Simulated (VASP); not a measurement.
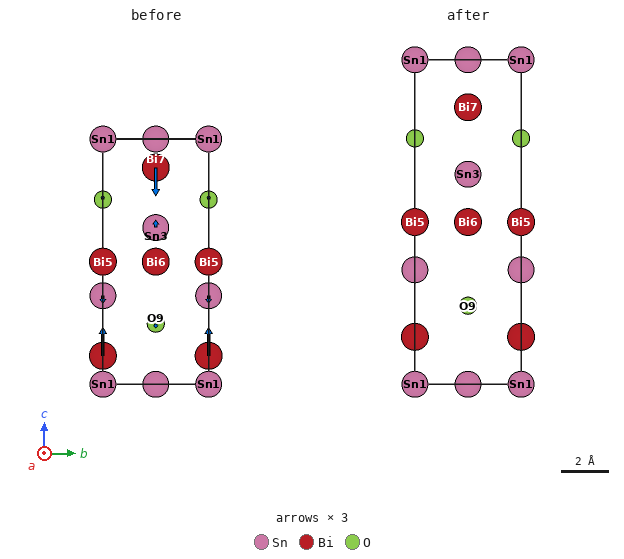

The structure of crystalline Sn$_{2}$Bi$_{2}$O (a generated structure, set up in P4/nmm) before (left) and after (right) a relaxation, at one scale. The blue arrows give the displacements (the part carried along by the change of the cell is left out), 3 times their true length.

A ball-and-stick model of the cell of the calculation, seen along the a axis.

The run lets cell and atoms move.

Theory: Kohn-Sham DFT of a periodic cell, PBE, VASP PAW PBE potentials, recommended in VASP.

The input:
```
  PREC = Normal
  ENCUT = 520
  EDIFF = 1E-4
  ISMEAR = 0
  SIGMA = 0.15
  LREAL = Auto
  LASPH = T
  NELM = 60
  ALGO = Fast
  ISIF = 3
  LWAVE = F
  LCHARG = F
  GGA = PE
  IBRION = 2
  NSW = 24
  EDIFFG = -0.08
```

Launched with:
```bash
cat potpaw_PBE.64/Sn_d/POTCAR potpaw_PBE.64/Bi_d/POTCAR potpaw_PBE.64/O/POTCAR > POTCAR
mpirun -np 1 vasp_std > vasp.out
```

Question: What changed between the two?

Answer: The relaxation stopped without meeting its thresholds, so the last structure isn't shown to be converged. The largest moves relative to the cell, 0.42 Å, are those of Bi atoms. By element the largest moves are Bi 0.42 Å, Sn 0.12 Å, O 0.07 Å. The drawn cell changes as follows: a = b 4.576 → 4.596 Å (+0.4 %), c 10.616 → 14.046 Å (+32.3 %); the volume changes by +33.5 %. Among the contacts that change: Bi–Sn 2.600 → 3.082 Å, Bi–Sn 2.722 → 3.092 Å, Bi–Sn 2.599 → 2.900 Å. The space group stays P4/nmm (No. 129). After 23 geometry steps the energy has fallen by 909 meV per atom. The largest force component goes from 4.1 to 0.98 eV/Å. The pressure goes from 35.50 to −0.24 GPa. The volume changes by over a tenth within one run on a fixed set of plane waves, so the end point should be relaxed again from the new cell. It ran on 1 thread of Intel(R) Xeon(R) Platinum 8488C (Sapphire Rapids), with other jobs on the host.

Limits of the set-up: without a dispersion correction the spacing of layers or molecules that only dispersion holds together is unreliable.

Timing: the PBE cell relaxation behind this (10 atoms in its input) lasted 13 min of wall time on one MPI rank of Intel Xeon Platinum 8488C (Sapphire Rapids). The machine was shared, so the time is rough.
